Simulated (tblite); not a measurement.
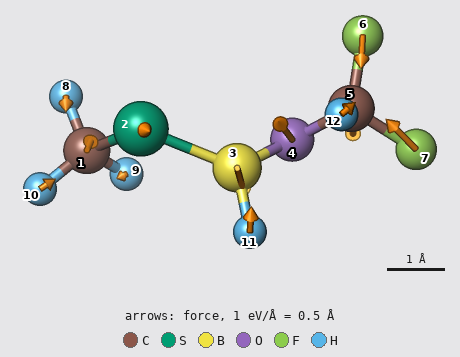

Starting geometry of C2H5BF2OS with the computed forces as orange arrows. A ball-and-stick model, seen at a tilt.

Computed with GFN2-xTB geometry optimisation, gas phase in tblite 0.8.0. 

Is this structure relaxed? If not, where do the atoms go?

It isn't relaxed: the largest force vector, on C atoms, is 3.05 eV/Å. The final displacements have little in common with the starting forces (cosine between the two patterns 0.22). The atom that moves furthest after the best rigid fit is S2 (1.30 Å). Largest moves by element: S 1.30 Å, H 1.08 Å, F 0.91 Å, O 0.78 Å, B 0.46 Å, C 0.41 Å. Some distances before and after: B3–O4 1.484 → 1.367 Å, S2–B3 1.847 → 1.761 Å, O4–C5 1.402 → 1.341 Å, C5–F7 1.411 → 1.354 Å. Among the angles between lasting bonds that change: B3–O4–C5 104.8° → 124.0°, O4–B3–H11 112.2° → 122.5°, S2–B3–O4 124.1° → 117.4°. Groups turn about B3–O4 by about 80°, S2–B3 by about 80°, C1–S2 by about 60°. After 70 geometry steps the energy has fallen by 1.897 eV.

Run time: the GFN2-xTB geometry optimisation behind this (12 atoms in its input) needed 0.3 s of wall time on one thread of Arm Neoverse V2, with a peak memory of 0.18 GiB. The host was shared with other jobs, which can slow a run.
